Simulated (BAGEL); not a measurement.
# ROHF/6-31G(d) (density fitting with qzvpp-jkfit, spherical functions) run of C3H3FO+ (SMILES O=C[CH+][CH]F)

What is the vertical doublet–quartet gap of C3H3FO+ at ROHF/6-31G* (density fitting with qzvpp-jkfit, spherical functions)? 

Program for the calculation: BAGEL 1.2.2.

### Step 1. The system as given

The species is C3H3FO+ (8 atoms), meant as a doublet with charge +1. As SMILES, `O=C[CH+][CH]F`. Geometry: relaxed at GFN2-xTB. This is one conformer, not always the lowest.

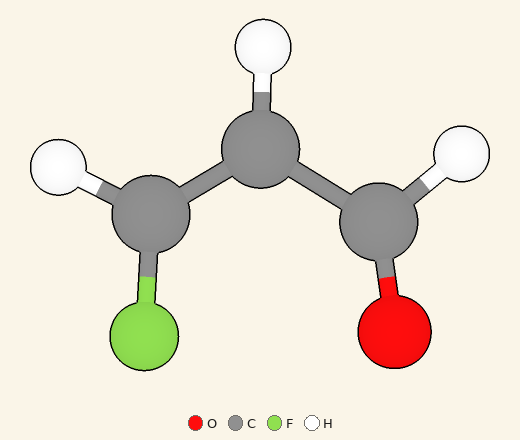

Viewed from a chosen angle; oxygen red, carbon grey, fluorine green, hydrogen white.

### Step 2. The energy at ROHF/6-31G(d) (density fitting with qzvpp-jkfit, spherical functions)

Contents of job.json:

```json
{ "bagel": [

{
  "title": "molecule",
  "basis": "6-31gs.json",
  "df_basis": "qzvpp-jkfit",
  "angstrom": true,
  "geometry": [
    { "atom": "O", "xyz": [   -1.062020,    0.458490,    1.557490 ] },
    { "atom": "C", "xyz": [    0.008780,    0.570000,    1.084550 ] },
    { "atom": "C", "xyz": [    0.528960,    0.077050,   -0.192230 ] },
    { "atom": "C", "xyz": [   -0.313010,   -0.615590,   -0.977330 ] },
    { "atom": "F", "xyz": [   -1.541510,   -0.866090,   -0.670790 ] },
    { "atom": "H", "xyz": [    0.832510,    1.125540,    1.622510 ] },
    { "atom": "H", "xyz": [    1.550370,    0.270870,   -0.476290 ] },
    { "atom": "H", "xyz": [   -0.004080,   -1.020270,   -1.947900 ] }
  ]
},
{ "title": "rohf", "charge": 1, "nopen": 1 },
{ "title": "print", "file": "orbitals.molden", "orbitals": true }

]}
```

The basis set 6-31G* is read from a file made from the Basis Set Exchange's data (not shown).

Run with:

```bash
$ BAGEL_NUM_THREADS=1 BAGEL job.json > job.out
```

Log:

```text
* using 1 threads per process

  ===============================================================
  ===============================================================

  *** Geometry ***

  { "atom" : "O", "xyz" : [     -2.006927,      0.866421,      2.943230 ] },
  { "atom" : "C", "xyz" : [      0.016592,      1.077144,      2.049502 ] },
  { "atom" : "C", "xyz" : [      0.999590,      0.145603,     -0.363262 ] },
  { "atom" : "C", "xyz" : [     -0.591503,     -1.163297,     -1.846886 ] },
  { "atom" : "F", "xyz" : [     -2.913032,     -1.636673,     -1.267609 ] },
  { "atom" : "H", "xyz" : [      1.573216,      2.126962,      3.066100 ] },
  { "atom" : "H", "xyz" : [      2.929775,      0.511870,     -0.900058 ] },
  { "atom" : "H", "xyz" : [     -0.007710,     -1.928031,     -3.680998 ] },

  Number of auxiliary basis functions:      433

  Since a DF basis is specified, we compute 2- and 3-index integrals:
    o Being stored without compression. Storage requirement is 0.020 GB

  Number of basis functions:       76
  Number of electrons      :       38

    * METHOD: MOLECULE                             0.26

  *** Open-shell HF ***

  === Nuclear Repulsion ===
   162.0359002782

      * DIIS with orbital gradients will be used.

  === ROHF iteration (6-31gs.json) ===
      0       -288.94881274          0.05236181           0.10
      1       -289.05776018          0.04567371           0.10
      2       -289.12144679          0.03665784           0.10
      3       -289.24729259          0.00229291           0.10
      4       -289.24814323          0.00118943           0.10
      5       -289.24853552          0.00048761           0.11
      6       -289.24867780          0.00024677           0.10
      7       -289.24874436          0.00016029           0.10
      8       -289.24877944          0.00011243           0.10
      9       -289.24880444          0.00006762           0.10
     10       -289.24881262          0.00003736           0.10
     11       -289.24881428          0.00001774           0.10
     12       -289.24881379          0.00000928           0.10
     13       -289.24881379          0.00000476           0.10
     14       -289.24881383          0.00000179           0.10
     15       -289.24881394          0.00000105           0.10
     16       -289.24881399          0.00000074           0.12
     17       -289.24881400          0.00000049           0.10
     18       -289.24881402          0.00000025           0.10
     19       -289.24881403          0.00000017           0.10
     20       -289.24881403          0.00000010           0.10
     21       -289.24881403          0.00000004           0.10
     22       -289.24881403          0.00000001           0.10
     23       -289.24881403          0.00000001           0.10
    * SCF iteration converged.

    * S^2 (ROHF) is 0.7500

    * Permanent dipole moment:
           (   -2.111176,     0.197704,     1.729778) a.u.

    * METHOD: ROHF                                 2.61

    * METHOD: PRINT                                0.01

  ===============================================================
```

Wall time 3.3 s (1 thread of Intel Xeon Platinum 8259CL at 2.50GHz (Skylake/Cascade Lake), shared host); peak memory 0.096 GiB.

### Step 3. The quartet, same level

Contents of hf.json:

```json
{ "bagel": [

{
  "title": "molecule",
  "basis": "6-31gs.json",
  "df_basis": "qzvpp-jkfit",
  "angstrom": "true",
  "geometry": [
    { "atom": "O", "xyz": [   -1.062020,    0.458490,    1.557490 ] },
    { "atom": "C", "xyz": [    0.008780,    0.570000,    1.084550 ] },
    { "atom": "C", "xyz": [    0.528960,    0.077050,   -0.192230 ] },
    { "atom": "C", "xyz": [   -0.313010,   -0.615590,   -0.977330 ] },
    { "atom": "F", "xyz": [   -1.541510,   -0.866090,   -0.670790 ] },
    { "atom": "H", "xyz": [    0.832510,    1.125540,    1.622510 ] },
    { "atom": "H", "xyz": [    1.550370,    0.270870,   -0.476290 ] },
    { "atom": "H", "xyz": [   -0.004080,   -1.020270,   -1.947900 ] }
  ]
},
{ "title": "rohf", "charge": 1, "nopen": 3 },
{ "title": "print", "file": "orbitals.molden", "orbitals": "true" }

]}
```

The basis set 6-31G* is read from a file made from the Basis Set Exchange's data (not shown).

Run with:

```bash
$ BAGEL_NUM_THREADS=1 BAGEL hf.json > hf.out
```

Log:

```text
* using 1 threads per process

  ===============================================================
  ===============================================================

  *** Geometry ***

  { "atom" : "O", "xyz" : [     -2.006927,      0.866421,      2.943230 ] },
  { "atom" : "C", "xyz" : [      0.016592,      1.077144,      2.049502 ] },
  { "atom" : "C", "xyz" : [      0.999590,      0.145603,     -0.363262 ] },
  { "atom" : "C", "xyz" : [     -0.591503,     -1.163297,     -1.846886 ] },
  { "atom" : "F", "xyz" : [     -2.913032,     -1.636673,     -1.267609 ] },
  { "atom" : "H", "xyz" : [      1.573216,      2.126962,      3.066100 ] },
  { "atom" : "H", "xyz" : [      2.929775,      0.511870,     -0.900058 ] },
  { "atom" : "H", "xyz" : [     -0.007710,     -1.928031,     -3.680998 ] },

  Number of auxiliary basis functions:      433

  Since a DF basis is specified, we compute 2- and 3-index integrals:
    o Being stored without compression. Storage requirement is 0.020 GB

  Number of basis functions:       76
  Number of electrons      :       38

    * METHOD: MOLECULE                             0.26

  *** Open-shell HF ***

  === Nuclear Repulsion ===
   162.0359002782

      * DIIS with orbital gradients will be used.

  === ROHF iteration (6-31gs.json) ===
      0       -288.81818811          0.04787037           0.10
      1       -288.88764294          0.04871717           0.10
      2       -288.94157444          0.04192975           0.10
      3       -289.14311618          0.00500919           0.10
      4       -289.15383571          0.00333576           0.11
      5       -289.16007039          0.00205042           0.10
      6       -289.16302889          0.00075997           0.10
      7       -289.16432419          0.00019152           0.11
      8       -289.16423218          0.00010449           0.10
      9       -289.16428178          0.00005300           0.11
     10       -289.16428271          0.00003513           0.10
     11       -289.16428890          0.00002126           0.10
     12       -289.16428957          0.00001004           0.10
     13       -289.16428985          0.00000672           0.10
     14       -289.16428987          0.00000240           0.10
     15       -289.16428951          0.00000110           0.10
     16       -289.16428953          0.00000064           0.12
     17       -289.16428964          0.00000027           0.09
     18       -289.16428968          0.00000018           0.09
     19       -289.16428970          0.00000012           0.09
     20       -289.16428971          0.00000007           0.10
     21       -289.16428971          0.00000004           0.09
     22       -289.16428971          0.00000002           0.09
     23       -289.16428971          0.00000001           0.09
    * SCF iteration converged.

    * S^2 (ROHF) is 3.7500

    * Permanent dipole moment:
           (   -2.006944,    -0.546588,     0.238397) a.u.

    * METHOD: ROHF                                 2.59

    * METHOD: PRINT                                0.01

  ===============================================================
```

It took 3.3 s on 1 thread of Intel Xeon Platinum 8259CL at 2.50GHz (Skylake/Cascade Lake), shared host; peak memory 0.096 GiB.

### Step 4. Outcome

At ROHF/6-31G* (density fitting with qzvpp-jkfit, spherical functions):

| quantity | value |
| --- | --- |
| doublet: total energy | -289.24881 Eh |
| doublet: ⟨S²⟩ | 0.750 |
| quartet: total energy | -289.16429 Eh |
| quartet: ⟨S²⟩ | 3.750 |
| vertical energy of the quartet above the doublet | 2.300 eV |

What this shows: At this shape the quartet lies 2.30 eV (53 kcal/mol) above the doublet.
